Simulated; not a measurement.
# Run report: CH₃BOZn, molecular dynamics (part 2 of 2)

CH₃BOZn; RKS r2SCAN-d3bj/6-31G*. The geometry comes from this level: PBE0-D4/def2-TZVP.

Geometry of the input (Å):
```
B  0.7027  -0.3233  -0.3126
C  -0.6921  0.1850  -0.6014
O  0.5817  0.9701  -0.5972
Zn 0.4024  -0.4254  2.9654
H  1.5811  -1.0859  -0.0952
H  -1.1387  0.1200  -1.5897
H  -1.3758  0.4916  0.1849
```

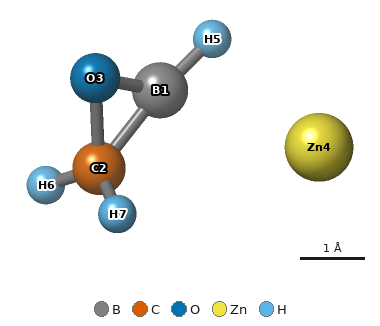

Figure 1. The geometry at step 19 of the log (ball-and-stick view, seen at a tilt; atoms are numbered from 1 in the order of the input).

### Trajectory as extended XYZ, continued
```
7
Properties=species:S:1:pos:R:3:forces:R:3 step=7 time_fs=3.5 energy=-52215.47948 temperature=217.0
B     0.7125   -0.3292   -0.3294   -0.2190  -0.3643   0.5299
C    -0.7107    0.2059   -0.6213    0.5086  -0.9806  -0.1469
O     0.5804    0.9594   -0.6010    0.1555   1.0152  -0.2134
Zn    0.4031   -0.4266    2.9727    0.0108   0.0242  -0.2699
H     1.6638   -1.0067   -0.0678   -0.2892  -0.0459  -0.1813
H    -1.1426    0.1167   -1.6306    0.0118   0.2171   0.4299
H    -1.3673    0.4797    0.2019   -0.1785   0.1343  -0.1483
7
Properties=species:S:1:pos:R:3:forces:R:3 step=8 time_fs=4.0 energy=-52215.46878 temperature=200.4
B     0.7137   -0.3305   -0.3313   -0.2633  -0.2980   0.5232
C    -0.7131    0.2082   -0.6243    0.6077  -1.0168  -0.0273
O     0.5803    0.9585   -0.6016    0.1208   1.0114  -0.2232
Zn    0.4033   -0.4268    2.9737    0.0100   0.0236  -0.2681
H     1.6739   -0.9957   -0.0653   -0.3261  -0.0644  -0.1919
H    -1.1431    0.1180   -1.6333   -0.0077   0.2259   0.4100
H    -1.3681    0.4794    0.2041   -0.1413   0.1183  -0.2228
7
Properties=species:S:1:pos:R:3:forces:R:3 step=9 time_fs=4.5 energy=-52215.45822 temperature=184.1
B     0.7149   -0.3318   -0.3331   -0.3126  -0.2180   0.5115
C    -0.7154    0.2103   -0.6273    0.7073  -1.0422   0.1173
O     0.5803    0.9577   -0.6023    0.0861   0.9953  -0.2302
Zn    0.4034   -0.4270    2.9747    0.0093   0.0230  -0.2665
H     1.6832   -0.9849   -0.0633   -0.3533  -0.0888  -0.1991
H    -1.1436    0.1198   -1.6349   -0.0350   0.2293   0.3605
H    -1.3692    0.4793    0.2057   -0.1018   0.1015  -0.2934
7
Properties=species:S:1:pos:R:3:forces:R:3 step=10 time_fs=5.0 energy=-52215.44794 temperature=168.2
B     0.7161   -0.3331   -0.3348   -0.3671  -0.1259   0.4947
C    -0.7176    0.2122   -0.6303    0.8088  -1.0588   0.2771
O     0.5803    0.9571   -0.6030    0.0519   0.9683  -0.2345
Zn    0.4035   -0.4272    2.9757    0.0088   0.0224  -0.2651
H     1.6916   -0.9742   -0.0618   -0.3701  -0.1191  -0.2027
H    -1.1441    0.1221   -1.6357   -0.0682   0.2275   0.2852
H    -1.3706    0.4796    0.2066   -0.0641   0.0856  -0.3546
7
Properties=species:S:1:pos:R:3:forces:R:3 step=11 time_fs=5.5 energy=-52215.43805 temperature=153.0
B     0.7171   -0.3345   -0.3364   -0.4266  -0.0236   0.4730
C    -0.7195    0.2139   -0.6333    0.9125  -1.0690   0.4410
O     0.5803    0.9566   -0.6038    0.0185   0.9320  -0.2361
Zn    0.4036   -0.4273    2.9767    0.0083   0.0218  -0.2639
H     1.6991   -0.9639   -0.0607   -0.3764  -0.1547  -0.2027
H    -1.1449    0.1250   -1.6358   -0.1048   0.2212   0.1902
H    -1.3721    0.4800    0.2067   -0.0315   0.0722  -0.4014
7
Properties=species:S:1:pos:R:3:forces:R:3 step=12 time_fs=6.0 energy=-52215.42868 temperature=138.5
B     0.7181   -0.3359   -0.3378   -0.4904   0.0864   0.4470
C    -0.7214    0.2153   -0.6361    1.0169  -1.0747   0.5969
O     0.5803    0.9562   -0.6045   -0.0136   0.8880  -0.2350
Zn    0.4037   -0.4275    2.9776    0.0079   0.0213  -0.2630
H     1.7058   -0.9539   -0.0601   -0.3726  -0.1947  -0.1993
H    -1.1458    0.1284   -1.6355   -0.1415   0.2111   0.0836
H    -1.3737    0.4806    0.2058   -0.0067   0.0625  -0.4301
7
Properties=species:S:1:pos:R:3:forces:R:3 step=13 time_fs=6.5 energy=-52215.42002 temperature=125.1
B     0.7190   -0.3372   -0.3392   -0.5570   0.2012   0.4172
C    -0.7230    0.2166   -0.6389    1.1193  -1.0778   0.7325
O     0.5802    0.9560   -0.6054   -0.0441   0.8384  -0.2315
Zn    0.4038   -0.4277    2.9786    0.0076   0.0208  -0.2622
H     1.7115   -0.9444   -0.0600   -0.3597  -0.2379  -0.1928
H    -1.1471    0.1323   -1.6350   -0.1745   0.1981  -0.0250
H    -1.3754    0.4813    0.2039    0.0083   0.0572  -0.4382
7
Properties=species:S:1:pos:R:3:forces:R:3 step=14 time_fs=7.0 energy=-52215.41230 temperature=113.3
B     0.7197   -0.3386   -0.3405   -0.6247   0.3176   0.3845
C    -0.7243    0.2176   -0.6415    1.2159  -1.0798   0.8360
O     0.5802    0.9559   -0.6062   -0.0725   0.7850  -0.2255
Zn    0.4039   -0.4278    2.9795    0.0074   0.0203  -0.2615
H     1.7164   -0.9354   -0.0604   -0.3392  -0.2831  -0.1836
H    -1.1489    0.1367   -1.6345   -0.1997   0.1832  -0.1253
H    -1.3769    0.4822    0.2009    0.0127   0.0568  -0.4245
7
Properties=species:S:1:pos:R:3:forces:R:3 step=16 time_fs=8.0 energy=-52215.40064 temperature=95.3
B     0.7207   -0.3410   -0.3428   -0.7539   0.5425   0.3145
C    -0.7264    0.2190   -0.6461    1.3724  -1.0834   0.9104
O     0.5801    0.9561   -0.6080   -0.1215   0.6743  -0.2070
Zn    0.4042   -0.4282    2.9814    0.0072   0.0194  -0.2607
H     1.7239   -0.9197   -0.0624   -0.2831  -0.3733  -0.1599
H    -1.1538    0.1467   -1.6346   -0.2119   0.1508  -0.2620
H    -1.3801    0.4844    0.1920   -0.0092   0.0697  -0.3353
7
Properties=species:S:1:pos:R:3:forces:R:3 step=17 time_fs=8.5 energy=-52215.39702 temperature=89.7
B     0.7210   -0.3420   -0.3439   -0.8098   0.6444   0.2796
C    -0.7269    0.2194   -0.6482    1.4225  -1.0846   0.8723
O     0.5801    0.9563   -0.6090   -0.1412   0.6205  -0.1950
Zn    0.4043   -0.4283    2.9823    0.0072   0.0190  -0.2604
H     1.7265   -0.9131   -0.0640   -0.2525  -0.4150  -0.1469
H    -1.1570    0.1523   -1.6355   -0.1937   0.1341  -0.2845
H    -1.3816    0.4857    0.1863   -0.0325   0.0817  -0.2651
7
Properties=species:S:1:pos:R:3:forces:R:3 step=18 time_fs=9.0 energy=-52215.39486 temperature=86.4
B     0.7211   -0.3429   -0.3449   -0.8560   0.7354   0.2463
C    -0.7273    0.2196   -0.6501    1.4482  -1.0836   0.7865
O     0.5800    0.9566   -0.6100   -0.1574   0.5695  -0.1816
Zn    0.4044   -0.4285    2.9832    0.0073   0.0187  -0.2602
H     1.7286   -0.9075   -0.0660   -0.2236  -0.4524  -0.1342
H    -1.1607    0.1582   -1.6372   -0.1582   0.1168  -0.2729
H    -1.3833    0.4872    0.1799   -0.0604   0.0956  -0.1839
7
Properties=species:S:1:pos:R:3:forces:R:3 step=19 time_fs=9.5 energy=-52215.39403 temperature=85.1
B     0.7210   -0.3436   -0.3458   -0.8897   0.8128   0.2157
C    -0.7273    0.2195   -0.6518    1.4464  -1.0782   0.6612
O     0.5799    0.9570   -0.6110   -0.1695   0.5225  -0.1670
Zn    0.4045   -0.4287    2.9841    0.0074   0.0184  -0.2602
H     1.7301   -0.9029   -0.0682   -0.1989  -0.4840  -0.1224
H    -1.1648    0.1644   -1.6394   -0.1067   0.0986  -0.2296
H    -1.3851    0.4890    0.1731   -0.0890   0.1098  -0.0978
7
Properties=species:S:1:pos:R:3:forces:R:3 step=20 time_fs=10.0 energy=-52215.39431 temperature=85.5
B     0.7207   -0.3442   -0.3467   -0.9083   0.8746   0.1886
C    -0.7270    0.2193   -0.6534    1.4153  -1.0656   0.5090
O     0.5797    0.9575   -0.6120   -0.1774   0.4804  -0.1515
Zn    0.4046   -0.4288    2.9850    0.0075   0.0182  -0.2602
H     1.7311   -0.8996   -0.0708   -0.1806  -0.5085  -0.1122
H    -1.1691    0.1708   -1.6423   -0.0423   0.0788  -0.1604
H    -1.3871    0.4910    0.1661   -0.1141   0.1221  -0.0133
7
Properties=species:S:1:pos:R:3:forces:R:3 step=21 time_fs=10.5 energy=-52215.39548 temperature=87.4
B     0.7202   -0.3445   -0.3475   -0.9100   0.9190   0.1659
C    -0.7265    0.2188   -0.6549    1.3539  -1.0431   0.3451
O     0.5796    0.9581   -0.6131   -0.1807   0.4438  -0.1356
Zn    0.4047   -0.4290    2.9859    0.0077   0.0181  -0.2603
H     1.7317   -0.8974   -0.0736   -0.1706  -0.5250  -0.1041
H    -1.1735    0.1774   -1.6455    0.0310   0.0568  -0.0739
H    -1.3894    0.4933    0.1590   -0.1313   0.1304   0.0629
7
Properties=species:S:1:pos:R:3:forces:R:3 step=22 time_fs=11.0 energy=-52215.39742 temperature=90.4
B     0.7195   -0.3447   -0.3483   -0.8934   0.9452   0.1479
C    -0.7256    0.2181   -0.6563    1.2627  -1.0082   0.1853
O     0.5794    0.9587   -0.6142   -0.1792   0.4130  -0.1195
Zn    0.4048   -0.4292    2.9867    0.0078   0.0180  -0.2605
H     1.7319   -0.8965   -0.0767   -0.1699  -0.5329  -0.0982
H    -1.1779    0.1842   -1.6489    0.1084   0.0321   0.0201
H    -1.3920    0.4960    0.1521   -0.1364   0.1327   0.1251
7
Properties=species:S:1:pos:R:3:forces:R:3 step=23 time_fs=11.5 energy=-52215.40006 temperature=94.5
B     0.7186   -0.3446   -0.3491   -0.8583   0.9528   0.1347
C    -0.7246    0.2172   -0.6577    1.1433  -0.9590   0.0436
O     0.5792    0.9594   -0.6153   -0.1728   0.3881  -0.1034
Zn    0.4050   -0.4293    2.9876    0.0080   0.0179  -0.2609
H     1.7317   -0.8969   -0.0800   -0.1787  -0.5319  -0.0947
H    -1.1820    0.1910   -1.6522    0.1850   0.0047   0.1119
H    -1.3949    0.4989    0.1455   -0.1265   0.1273   0.1688
7
Properties=species:S:1:pos:R:3:forces:R:3 step=24 time_fs=12.0 energy=-52215.40339 temperature=99.7
B     0.7175   -0.3443   -0.3498   -0.8052   0.9421   0.1263
C    -0.7233    0.2161   -0.6591    0.9988  -0.8948  -0.0689
O     0.5789    0.9602   -0.6164   -0.1613   0.3690  -0.0876
Zn    0.4051   -0.4295    2.9884    0.0082   0.0180  -0.2612
H     1.7311   -0.8986   -0.0836   -0.1966  -0.5222  -0.0932
H    -1.1856    0.1978   -1.6553    0.2561  -0.0254   0.1928
H    -1.3981    0.5021    0.1393   -0.1001   0.1133   0.1919
7
Properties=species:S:1:pos:R:3:forces:R:3 step=26 time_fs=13.0 energy=-52215.41208 temperature=113.3
B     0.7148   -0.3431   -0.3512   -0.6514   0.8698   0.1219
C    -0.7201    0.2134   -0.6619    0.6538  -0.7239  -0.1830
O     0.5784    0.9619   -0.6186   -0.1231   0.3468  -0.0572
Zn    0.4053   -0.4298    2.9901    0.0086   0.0182  -0.2623
H     1.7284   -0.9056   -0.0913   -0.2538  -0.4792  -0.0947
H    -1.1910    0.2113   -1.6599    0.3672  -0.0912   0.2958
H    -1.4052    0.5094    0.1282   -0.0012   0.0594   0.1795
7
Properties=species:S:1:pos:R:3:forces:R:3 step=27 time_fs=13.5 energy=-52215.41730 temperature=121.4
B     0.7132   -0.3422   -0.3519   -0.5559   0.8115   0.1246
C    -0.7183    0.2119   -0.6634    0.4659  -0.6212  -0.1828
O     0.5781    0.9628   -0.6198   -0.0966   0.3427  -0.0426
Zn    0.4054   -0.4300    2.9909    0.0088   0.0185  -0.2630
H     1.7261   -0.9109   -0.0956   -0.2889  -0.4479  -0.0964
H    -1.1924    0.2177   -1.6612    0.4017  -0.1254   0.3096
H    -1.4088    0.5133    0.1233    0.0651   0.0219   0.1507
7
Properties=species:S:1:pos:R:3:forces:R:3 step=28 time_fs=14.0 energy=-52215.42292 temperature=130.2
B     0.7115   -0.3412   -0.3525   -0.4521   0.7414   0.1294
C    -0.7164    0.2102   -0.6649    0.2774  -0.5113  -0.1488
O     0.5777    0.9638   -0.6209   -0.0655   0.3424  -0.0283
Zn    0.4055   -0.4301    2.9917    0.0090   0.0188  -0.2637
H     1.7232   -0.9172   -0.1000   -0.3249  -0.4118  -0.0980
H    -1.1928    0.2238   -1.6617    0.4200  -0.1593   0.2959
H    -1.4122    0.5172    0.1188    0.1361  -0.0201   0.1136
7
Properties=species:S:1:pos:R:3:forces:R:3 step=29 time_fs=14.5 energy=-52215.42875 temperature=139.3
B     0.7096   -0.3399   -0.3531   -0.3437   0.6618   0.1354
C    -0.7144    0.2083   -0.6664    0.0956  -0.3978  -0.0869
O     0.5774    0.9648   -0.6221   -0.0302   0.3451  -0.0141
Zn    0.4057   -0.4303    2.9925    0.0092   0.0191  -0.2645
H     1.7195   -0.9245   -0.1047   -0.3590  -0.3723  -0.0988
H    -1.1922    0.2296   -1.6616    0.4218  -0.1919   0.2551
H    -1.4154    0.5211    0.1146    0.2063  -0.0640   0.0738
7
Properties=species:S:1:pos:R:3:forces:R:3 step=30 time_fs=15.0 energy=-52215.43462 temperature=148.5
B     0.7078   -0.3385   -0.3537   -0.2341   0.5754   0.1419
C    -0.7124    0.2065   -0.6680   -0.0731  -0.2844  -0.0044
O     0.5771    0.9659   -0.6233    0.0089   0.3500   0.0002
Zn    0.4058   -0.4304    2.9933    0.0095   0.0195  -0.2654
H     1.7149   -0.9327   -0.1096   -0.3888  -0.3310  -0.0981
H    -1.1907    0.2349   -1.6608    0.4073  -0.2225   0.1893
H    -1.4180    0.5248    0.1105    0.2703  -0.1071   0.0366
```

### Results in brief

- outcome: finished
- mean temperature over the second half: 105 K
- trajectory: 30 steps, 15 fs
- ensemble: nvt_nose_hoover
- temperature in the input: 300 K
- time step: 0.5 fs
- potential energy (last step): −52215.4346 eV
- mean-field energy (last step): −52215.4001 eV
- dispersion energy (last step): −0.0345 eV
- SCF solution under orbital rotations (last step): stable
- largest force (length of the vector) (last step): 0.637 eV/Å
- dipole moment (last step): 1.09 D
- hardware: 2 threads of Arm Neoverse V2, 23 GiB of memory available, shared host
- wall time: 83 s (CPU time 2.7 min)
- peak memory: 0.38 GiB

### Notes

The program warns: the dispersion correction has no parameters fitted for this combination and takes those fitted for r2SCAN with other terms. So short a trajectory is not equilibrated. The mean temperature stays far from the 300 K of the thermostat over the second half: the run isn't equilibrated.
